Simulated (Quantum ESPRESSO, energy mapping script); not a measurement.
## FeI2 monolayer: energy mapping under PBE+U (4.95 eV), QE, GBRV

Aim: the exchange couplings of FeI2 monolayer from the energies of a few collinear orders, and the ordering temperature that they give.

Main program and level: Quantum ESPRESSO 7.5; PBE with U = 4.95 eV on Fe d, ortho-atomic projectors; plane waves, U on orthogonalised atomic orbitals unless named otherwise, collinear spin, no spin–orbit coupling.

## (1) The starting structure

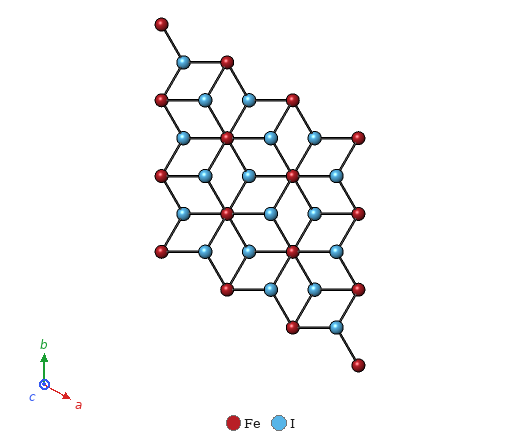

The cell as given, from above (iron red, iodine blue). 3×3×1 cells are drawn. Some periodic images of atoms are drawn too.

The cell holds 3 atoms: 1 Fe and 2 I. Cell: a = 4.040 Å, b = 4.040 Å, c = 18.375 Å, α = 90.0°, β = 90.0°, γ = 120.0°. It derives from FeI2. one layer cut from the bulk crystal, unrelaxed, 15 A of vacuum. Vacuum lies along c.

The U corrects the self-interaction that lets semilocal functionals spread d and f electrons too far. Its value here is typed, not computed. These runs use Quantum ESPRESSO.

## (2) Which atoms carry moments

One run in the crystal's own cell, under PBE with U = 3.6 eV on Fe d, ortho-atomic projectors, Quantum ESPRESSO with GBRV potentials, shows which elements keep a moment. Transition or f elements with 0.3 μB or more enter the spin model; moments induced on other atoms do not.

Contents of pw.in:

```
&control
  calculation = 'scf'
  prefix = 'pw'
  outdir = './tmp/'
  pseudo_dir = './pseudo/'
  verbosity = 'low'
/
&system
  ibrav = 0
  nat = 3
  ntyp = 2
  ecutwfc = 45
  ecutrho = 360
  nbnd = 26
  occupations = 'smearing'
  smearing = 'fd'
  degauss = 0.00367493
  nspin = 2
  starting_magnetization(1) = 0.2500
/
&electrons
  conv_thr = 7.5e-09
  electron_maxstep = 120
  mixing_beta = 0.3
  mixing_mode = 'plain'
/
ATOMIC_SPECIES
  Fe 55.8450 Fe.upf
  I 126.9045 I.upf
CELL_PARAMETERS angstrom
  4.04000021 0.00000000 0.00000000
  -2.02000011 3.49874282 0.00000000
  0.00000000 0.00000000 18.37500000
ATOMIC_POSITIONS crystal
  Fe 0.00000000 0.00000000 0.50000000
  I 0.66666667 0.33333333 0.59183700
  I 0.33333333 0.66666667 0.40816300
K_POINTS automatic
  6 6 1 0 0 0
HUBBARD {ortho-atomic}
U Fe-3d 3.6
```

Command:

```
$ OMP_NUM_THREADS=1 mpirun -n 4 pw.x -nk 4 -in pw.in > pw.out
```

The log of the run:

```text
Program PWSCF v.7.5 starts
[...]
unit-cell volume          =    1752.7394 (a.u.)^3
     number of atoms/cell      =            3
[...]
number of electrons       =        30.00
     number of Kohn-Sham states=           26
     kinetic-energy cutoff     =      45.0000  Ry
     charge density cutoff     =     360.0000  Ry
     scf convergence threshold =      7.5E-09
[...]
Exchange-correlation= SLA  PW   PBE  PBE
[...]
Hubbard projectors: ortho-atomic
     Hubbard parameters of DFT+U (Dudarev formulation) in eV:
[...]
atomic species   magnetization
[...]
12 Sym. Ops., with inversion, found
[...]
number of k points=     7  Fermi-Dirac smearing, width (Ry)=  0.0037
[...]
Number of occupied Hubbard levels =    5.0000
     Atomic wfc used for Hubbard projectors are orthogonalized
[...]
iteration #  1     ecut=    45.00 Ry     beta= 0.30
[...]
Number of occupied Hubbard levels =    6.1267
[...]
total energy              =    -381.49782359 Ry
     estimated scf accuracy    <       0.19547976 Ry
     total magnetization       =     4.00 Bohr mag/cell
     absolute magnetization    =     4.04 Bohr mag/cell
     iteration #  2     ecut=    45.00 Ry     beta= 0.30
[...]
total energy              =    -381.53681152 Ry
     estimated scf accuracy    <       0.02737017 Ry
     total magnetization       =     4.00 Bohr mag/cell
     absolute magnetization    =     4.02 Bohr mag/cell
     iteration #  3     ecut=    45.00 Ry     beta= 0.30
[...]
total energy              =    -381.54477166 Ry
     estimated scf accuracy    <       0.01638448 Ry
     total magnetization       =     4.00 Bohr mag/cell
     absolute magnetization    =     4.03 Bohr mag/cell
[...]
total energy              =    -381.55950956 Ry
[...]
iteration # 15     ecut=    45.00 Ry     beta= 0.30
[...]
total energy              =    -381.55950963 Ry
     estimated scf accuracy    <       0.00000001 Ry
     total magnetization       =     4.00 Bohr mag/cell
     absolute magnetization    =     4.03 Bohr mag/cell
     iteration # 16     ecut=    45.00 Ry     beta= 0.30
[...]
Magnetic moment per site  (integrated on atomic sphere of radius R)
     atom   1 (R=0.294)  charge= 14.6374  magn=  3.6091
     atom   2 (R=0.294)  charge=  4.5417  magn=  0.1139
     atom   3 (R=0.294)  charge=  4.5417  magn=  0.1139
     End of self-consistent calculation
     =================== HUBBARD OCCUPATIONS ===================
     ------------------------ ATOM    1 ------------------------
     Tr[ns(  1)] (up, down, total) =   4.95068  1.30623  6.25691
     Atomic magnetic moment for atom   1 =   3.64446
     SPIN  1
     eigenvalues:
       0.989  0.989  0.990  0.992  0.992
     eigenvectors (columns):
      -0.000 -0.000 -1.000  0.000  0.000
       0.445 -0.438  0.000 -0.775  0.095
[...]
occupation matrix ns (before diag.):
[...]
SPIN  2
     eigenvalues:
[...]
eigenvectors (columns):
[...]
occupation matrix ns (before diag.):
[...]
-0.000  0.000  0.194  0.202  0.000
      -0.000  0.194 -0.000  0.000  0.202
     Number of occupied Hubbard levels =    6.2569
 ------ SPIN UP ------------
          k = 0.0000 0.0000 0.0000 (  8925 PWs)   bands (ev):
   -90.9305 -57.0085 -57.0085 -56.8940 -14.4172 -13.8574  -6.8583  -6.8473
    -6.8473  -6.0526  -6.0526  -5.2176  -3.1628  -2.1892  -2.1892  -1.7723
    -1.7723   1.8166   2.9277   3.5476   3.6172   4.6370   4.8045   4.8045
     5.7716   6.6400
          k = 0.0000 0.1925 0.0000 (  8896 PWs)   bands (ev):
[...]
5.7893   6.1927
          k = 0.0000 0.3849 0.0000 (  8946 PWs)   bands (ev):
[...]
5.7515   7.2208
          k = 0.0000-0.5774 0.0000 (  8942 PWs)   bands (ev):
[...]
------ SPIN DOWN ----------
[...]
k = 0.0000-0.5774 0.0000 (  8942 PWs)   bands (ev):
[...]
k = 0.1667 0.4811 0.0000 (  8952 PWs)   bands (ev):
[...]
6.6122   7.2420
          k = 0.3333 0.5774 0.0000 (  8946 PWs)   bands (ev):
[...]
-4.8775  -4.2538  -3.3977  -3.3977  -1.1154  -1.1154   0.9194   1.1173
     1.1173   2.7200   4.5060   4.5060   5.9819   6.5003   6.7637   6.7638
     7.0517   7.6014
     the Fermi energy is    -1.2363 ev
!    total energy              =    -381.55950968 Ry
     estimated scf accuracy    <          2.9E-10 Ry
     smearing contrib. (-TS)   =      -0.00205643 Ry
     internal energy E=F+TS    =    -381.55745325 Ry
     The total energy is F=E-TS. E is the sum of the following terms:
     one-electron contribution =    -954.60176405 Ry
     hartree contribution      =     478.78216148 Ry
     xc contribution           =    -126.04022122 Ry
     ewald contribution        =     220.20531320 Ry
     Hubbard energy            =       0.09705733 Ry
     total magnetization       =     4.00 Bohr mag/cell
     absolute magnetization    =     4.03 Bohr mag/cell
     convergence has been achieved in  16 iterations
=------------------------------------------------------------------------------=
   JOB DONE.
=------------------------------------------------------------------------------=
```

Wall time 54 s (4 MPI ranks of Arm Neoverse V1, shared host); peak memory 1.3 GiB; 3.6 min of CPU time.

Spin moment in the sphere by atom:

```csv
atom,spin moment in the sphere (μB)
Fe1,3.61
I2,0.11
I3,0.11
```

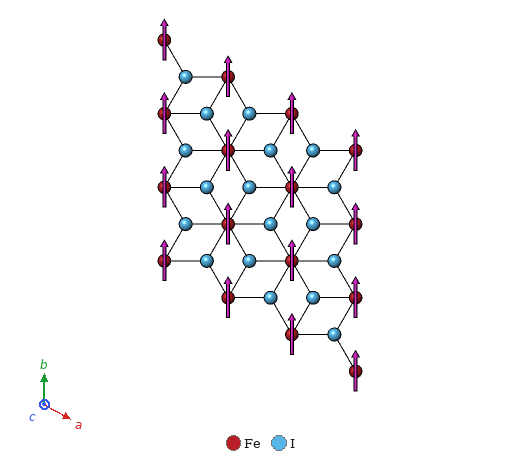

Spin moment in the sphere as arrows, the longest 3.61 μB. Up and down stand for the sign. Arrows give size and sign along the axis of quantisation, drawn up and down the page. 3×3×1 cells are drawn. Some periodic images of atoms are drawn too.

The run ends ferromagnetic; Fe carries the moments.

## (3) Run 1 (parallel; cell A, 6 atoms)

The parallel order is the zero of energy for this cell and mesh.

The potential files are GBRV's for PBE; pw.x takes the functional from them.

Contents of pw.in:

```
&control
  calculation = 'scf'
  prefix = 'pw'
  outdir = './tmp/'
  pseudo_dir = './pseudo/'
  verbosity = 'low'
/
&system
  ibrav = 0
  nat = 6
  ntyp = 2
  ecutwfc = 45
  ecutrho = 360
  nbnd = 47
  occupations = 'smearing'
  smearing = 'fd'
  degauss = 0.00367493
  nspin = 2
  starting_magnetization(1) = 0.2500
/
&electrons
  conv_thr = 1.5e-08
  electron_maxstep = 120
  mixing_beta = 0.3
  mixing_mode = 'plain'
/
ATOMIC_SPECIES
  Fe 55.8450 Fe.upf
  I 126.9045 I.upf
CELL_PARAMETERS angstrom
  4.04000021 0.00000000 0.00000000
  -4.04000021 6.99748563 0.00000000
  0.00000000 0.00000000 18.37500000
ATOMIC_POSITIONS crystal
  Fe 0.00000000 0.00000000 0.50000000
  Fe 0.00000000 0.50000000 0.50000000
  I 0.66666667 0.16666667 0.59183700
  I 0.66666667 0.66666667 0.59183700
  I 0.33333333 0.33333333 0.40816300
  I 0.33333333 0.83333333 0.40816300
K_POINTS automatic
  10 5 1 0 0 0
HUBBARD {ortho-atomic}
U Fe-3d 4.95
```

The log of the run:

```text
[banner, memory and clock lines left out]
Program PWSCF v.7.5 starts
[...]
unit-cell volume          =    3505.4789 (a.u.)^3
     number of atoms/cell      =            6
[...]
number of electrons       =        60.00
     number of Kohn-Sham states=           47
     kinetic-energy cutoff     =      45.0000  Ry
     charge density cutoff     =     360.0000  Ry
     scf convergence threshold =      1.5E-08
[...]
Exchange-correlation= SLA  PW   PBE  PBE
[...]
Hubbard projectors: ortho-atomic
     Hubbard parameters of DFT+U (Dudarev formulation) in eV:
[...]
atomic species   magnetization
[...]
4 Sym. Ops., with inversion, found
[...]
number of k points=    18  Fermi-Dirac smearing, width (Ry)=  0.0037
[...]
Number of occupied Hubbard levels =   10.0000
     Atomic wfc used for Hubbard projectors are orthogonalized
[...]
iteration #  1     ecut=    45.00 Ry     beta= 0.30
[...]
Number of occupied Hubbard levels =   12.0396
[...]
total energy              =    -762.88798280 Ry
     estimated scf accuracy    <       0.40402741 Ry
     total magnetization       =     8.01 Bohr mag/cell
     absolute magnetization    =     8.17 Bohr mag/cell
     iteration #  2     ecut=    45.00 Ry     beta= 0.30
[...]
total energy              =    -762.98584241 Ry
     estimated scf accuracy    <       0.09355518 Ry
     total magnetization       =     8.00 Bohr mag/cell
     absolute magnetization    =     8.04 Bohr mag/cell
     iteration #  3     ecut=    45.00 Ry     beta= 0.30
[...]
total energy              =    -763.00997462 Ry
     estimated scf accuracy    <       0.04226252 Ry
     total magnetization       =     8.00 Bohr mag/cell
     absolute magnetization    =     8.06 Bohr mag/cell
     iteration #  4     ecut=    45.00 Ry     beta= 0.30
[...]
total energy              =    -763.03172700 Ry
     estimated scf accuracy    <       0.03103090 Ry
     total magnetization       =     8.00 Bohr mag/cell
     absolute magnetization    =     8.06 Bohr mag/cell
     iteration #  5     ecut=    45.00 Ry     beta= 0.30
[...]
total energy              =    -763.02789495 Ry
     estimated scf accuracy    <       0.93988471 Ry
     total magnetization       =     8.00 Bohr mag/cell
     absolute magnetization    =     8.08 Bohr mag/cell
     iteration #  6     ecut=    45.00 Ry     beta= 0.30
[...]
total energy              =    -763.04443745 Ry
     estimated scf accuracy    <       0.00845961 Ry
     total magnetization       =     8.00 Bohr mag/cell
     absolute magnetization    =     8.08 Bohr mag/cell
     iteration #  7     ecut=    45.00 Ry     beta= 0.30
[...]
total energy              =    -763.04239895 Ry
     estimated scf accuracy    <       0.01649980 Ry
     total magnetization       =     8.00 Bohr mag/cell
     absolute magnetization    =     8.08 Bohr mag/cell
     iteration #  8     ecut=    45.00 Ry     beta= 0.30
[...]
total energy              =    -763.04528559 Ry
     estimated scf accuracy    <       0.00590618 Ry
     total magnetization       =     8.00 Bohr mag/cell
     absolute magnetization    =     8.08 Bohr mag/cell
     iteration #  9     ecut=    45.00 Ry     beta= 0.30
[...]
total energy              =    -763.04742913 Ry
     estimated scf accuracy    <       0.01403627 Ry
     total magnetization       =     8.00 Bohr mag/cell
     absolute magnetization    =     8.07 Bohr mag/cell
     iteration # 10     ecut=    45.00 Ry     beta= 0.30
[...]
total energy              =    -763.04646591 Ry
     estimated scf accuracy    <       0.01280214 Ry
     total magnetization       =     8.00 Bohr mag/cell
     absolute magnetization    =     8.07 Bohr mag/cell
[...]
iteration # 31     ecut=    45.00 Ry     beta= 0.30
[...]
total energy              =    -763.04986810 Ry
[...]
iteration # 32     ecut=    45.00 Ry     beta= 0.30
[...]
total energy              =    -763.04986810 Ry
     estimated scf accuracy    <       0.00000015 Ry
     total magnetization       =     8.00 Bohr mag/cell
     absolute magnetization    =     8.07 Bohr mag/cell
     iteration # 33     ecut=    45.00 Ry     beta= 0.30
[...]
total energy              =    -763.04986818 Ry
     estimated scf accuracy    <       0.00000003 Ry
     total magnetization       =     8.00 Bohr mag/cell
     absolute magnetization    =     8.07 Bohr mag/cell
     iteration # 34     ecut=    45.00 Ry     beta= 0.30
[...]
total energy              =    -763.04986820 Ry
     estimated scf accuracy    <       0.00000002 Ry
     total magnetization       =     8.00 Bohr mag/cell
     absolute magnetization    =     8.07 Bohr mag/cell
     iteration # 35     ecut=    45.00 Ry     beta= 0.30
[...]
total energy              =    -763.04986821 Ry
     estimated scf accuracy    <       0.00000005 Ry
     total magnetization       =     8.00 Bohr mag/cell
     absolute magnetization    =     8.07 Bohr mag/cell
[...]
!    total energy              =    -763.04986822 Ry
     estimated scf accuracy    <       0.00000001 Ry
[...]
one-electron contribution =   -1909.19479516 Ry
     hartree contribution      =     957.60260666 Ry
     xc contribution           =    -252.11164735 Ry
     ewald contribution        =     440.41062735 Ry
     Hubbard energy            =       0.24641875 Ry
     total magnetization       =     8.00 Bohr mag/cell
     absolute magnetization    =     8.07 Bohr mag/cell
     convergence has been achieved in  38 iterations
[...]
```

The job ended after 12 min (4 MPI ranks; peak memory 3 GiB).

Spin moment in the sphere by atom:

```csv
atom,spin moment in the sphere (μB)
Fe1,3.62
Fe2,3.62
I3,0.11
I4,0.11
I5,0.11
I6,0.11
```

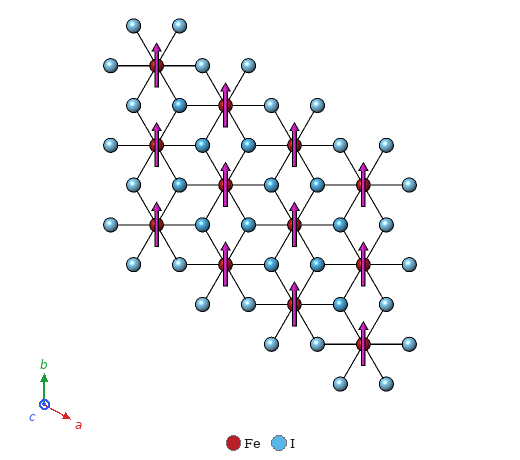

Spin moment in the sphere as arrows, the longest 3.62 μB. Up and down stand for the sign. Arrows give size and sign along the axis of quantisation, drawn up and down the page. 3×1×1 cells are drawn. Some periodic images of atoms are drawn too.

The run ends ferromagnetic.

## (4) Run 2 (compensated +−; cell A, 6 atoms)

This order reverses 4 of the 6 neighbours at 4.04 Å and 4 of the 6 neighbours at 7.00 Å, counted for an average magnetic atom.

Edit pw.in of step 3 so:

```diff
@@ -10,6 +10,6 @@
   nat = 6
-  ntyp = 2
+  ntyp = 3
   ecutwfc = 45
   ecutrho = 360
-  nbnd = 47
+  nbnd = 42
   occupations = 'smearing'
@@ -19,2 +19,3 @@
   starting_magnetization(1) = 0.2500
+  starting_magnetization(2) = -0.2500
 /
@@ -27,3 +28,4 @@
 ATOMIC_SPECIES
-  Fe 55.8450 Fe.upf
+  Fe1 55.8450 Fe.upf
+  Fe2 55.8450 Fe.upf
   I 126.9045 I.upf
@@ -34,4 +36,4 @@
 ATOMIC_POSITIONS crystal
-  Fe 0.00000000 0.00000000 0.50000000
-  Fe 0.00000000 0.50000000 0.50000000
+  Fe1 0.00000000 0.00000000 0.50000000
+  Fe2 0.00000000 0.50000000 0.50000000
   I 0.66666667 0.16666667 0.59183700
@@ -43,2 +45,3 @@
 HUBBARD {ortho-atomic}
-U Fe-3d 4.95
+U Fe1-3d 4.95
+U Fe2-3d 4.95
```

The log of the run:

```text
[banner, memory and clock lines left out]
Program PWSCF v.7.5 starts
[...]
unit-cell volume          =    3505.4789 (a.u.)^3
     number of atoms/cell      =            6
[...]
number of electrons       =        60.00
     number of Kohn-Sham states=           42
     kinetic-energy cutoff     =      45.0000  Ry
     charge density cutoff     =     360.0000  Ry
     scf convergence threshold =      1.5E-08
[...]
Exchange-correlation= SLA  PW   PBE  PBE
[...]
Hubbard projectors: ortho-atomic
     Hubbard parameters of DFT+U (Dudarev formulation) in eV:
[...]
atomic species   magnetization
[...]
4 Sym. Ops., with inversion, found
[...]
number of k points=    18  Fermi-Dirac smearing, width (Ry)=  0.0037
[...]
Number of occupied Hubbard levels =   10.0000
     Atomic wfc used for Hubbard projectors are orthogonalized
[...]
iteration #  1     ecut=    45.00 Ry     beta= 0.30
[...]
Number of occupied Hubbard levels =   11.9751
[...]
total energy              =    -762.87035288 Ry
     estimated scf accuracy    <       0.40887538 Ry
     total magnetization       =     0.00 Bohr mag/cell
     absolute magnetization    =     8.28 Bohr mag/cell
     iteration #  2     ecut=    45.00 Ry     beta= 0.30
[...]
total energy              =    -762.99550864 Ry
     estimated scf accuracy    <       0.19010880 Ry
     total magnetization       =    -0.00 Bohr mag/cell
     absolute magnetization    =     7.63 Bohr mag/cell
     iteration #  3     ecut=    45.00 Ry     beta= 0.30
[...]
total energy              =    -763.04308711 Ry
     estimated scf accuracy    <       0.19819650 Ry
     total magnetization       =     0.00 Bohr mag/cell
     absolute magnetization    =     7.78 Bohr mag/cell
[...]
iteration # 33     ecut=    45.00 Ry     beta= 0.30
[...]
total energy              =    -763.18030682 Ry
[...]
total magnetization       =     0.00 Bohr mag/cell
     absolute magnetization    =     7.80 Bohr mag/cell
     iteration # 34     ecut=    45.00 Ry     beta= 0.30
[...]
total energy              =    -763.18046151 Ry
     estimated scf accuracy    <       0.00032851 Ry
[...]
!    total energy              =    -763.18077521 Ry
     estimated scf accuracy    <          8.1E-09 Ry
[...]
one-electron contribution =   -1908.29268604 Ry
     hartree contribution      =     956.75781443 Ry
     xc contribution           =    -252.16305487 Ry
     ewald contribution        =     440.41062735 Ry
     Hubbard energy            =       0.10652391 Ry
     total magnetization       =     0.00 Bohr mag/cell
     absolute magnetization    =     7.80 Bohr mag/cell
     convergence has been achieved in  68 iterations
[...]
```

It took 25 min on 4 MPI ranks; peak memory 2.9 GiB.

Spin moment in the sphere by atom:

```csv
atom,spin moment in the sphere (μB)
Fe1,3.70
Fe2,-3.70
I3,0.01
I4,-0.01
I5,-0.01
I6,0.01
```

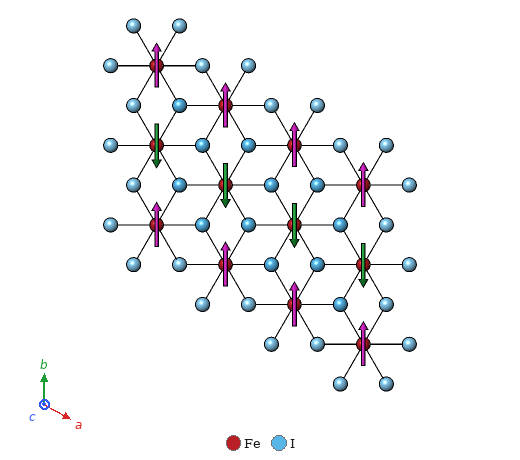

Spin moment in the sphere as arrows, the longest 3.70 μB. Up and down stand for the sign. Arrows give size and sign along the axis of quantisation, drawn up and down the page. The two directions have two colours. 3×1×1 cells are drawn. Some periodic images of atoms are drawn too.

The run ends antiferromagnetic, 901.01 meV a magnetic atom below the parallel order of its cell, a difference that unlike orbital or electronic states can set, not exchange alone.

## (5) Order 3: parallel, cell B of 9 atoms

The parallel order again, as the reference for this cell.

Contents of pw.in:

```
&control
  calculation = 'scf'
  prefix = 'pw'
  outdir = './tmp/'
  pseudo_dir = './pseudo/'
  verbosity = 'low'
/
&system
  ibrav = 0
  nat = 9
  ntyp = 2
  ecutwfc = 45
  ecutrho = 360
  nbnd = 68
  occupations = 'smearing'
  smearing = 'fd'
  degauss = 0.00367493
  nspin = 2
  starting_magnetization(1) = 0.2500
/
&electrons
  conv_thr = 2.2e-08
  electron_maxstep = 120
  mixing_beta = 0.3
  mixing_mode = 'plain'
/
ATOMIC_SPECIES
  Fe 55.8450 Fe.upf
  I 126.9045 I.upf
CELL_PARAMETERS angstrom
  0.00000000 6.99748563 0.00000000
  -6.06000032 10.49622845 0.00000000
  0.00000000 0.00000000 18.37500000
ATOMIC_POSITIONS crystal
  Fe 0.00000000 0.00000000 0.50000000
  Fe 0.00000000 0.33333333 0.50000000
  Fe 0.00000000 0.66666667 0.50000000
  I 0.66666667 0.66666667 0.59183700
  I 0.66666667 0.00000000 0.59183700
  I 0.66666667 0.33333333 0.59183700
  I 0.33333333 0.00000000 0.40816300
  I 0.33333333 0.33333333 0.40816300
  I 0.33333333 0.66666667 0.40816300
K_POINTS automatic
  9 9 1 0 0 0
HUBBARD {ortho-atomic}
U Fe-3d 4.95
```

The log of the run:

```text
[banner, memory and clock lines left out]
Program PWSCF v.7.5 starts
[...]
unit-cell volume          =    5258.2183 (a.u.)^3
     number of atoms/cell      =            9
[...]
number of electrons       =        90.00
     number of Kohn-Sham states=           68
     kinetic-energy cutoff     =      45.0000  Ry
     charge density cutoff     =     360.0000  Ry
[...]
The total energy is F=E-TS. E is the sum of the following terms:
     one-electron contribution =   -2863.78820475 Ry
     hartree contribution      =    1436.39975460 Ry
     xc contribution           =    -378.16731323 Ry
     ewald contribution        =     660.61594020 Ry
     Hubbard energy            =       0.36974381 Ry
     total magnetization       =    12.00 Bohr mag/cell
     absolute magnetization    =    12.11 Bohr mag/cell
     convergence has been achieved in  18 iterations
[key lines of the parts left out:]
!    total energy              =   -1144.57474946 Ry
the Fermi energy is    -1.3120 ev
```

Run time: 15 min. Hardware: 4 MPI ranks; peak memory 5.1 GiB; 60 min of CPU time.

The run ends ferromagnetic. For each magnetic atom its energy differs from the parallel run of the first cell by 0.36 meV, an error that one common reference would have brought in.

(Part 1 of 2 ends here.)

[Logs and program files are shortened in this print: banners, set-up blocks, solver, clock and traceback lines can be left out without a mark of their own.]

[Logs are printed without paths, hosts, clocks, repeated set-up lines and the standing remarks that a program may print on its own settings, such as how far it seeks lower states.]

[Hosts, paths, dates, database ids (printed as entryN), source tags and the programs' standing remarks are cut or masked in the printed files.]

[Where a cell is said to come from a database of computed structures, the database is the Materials Project.]
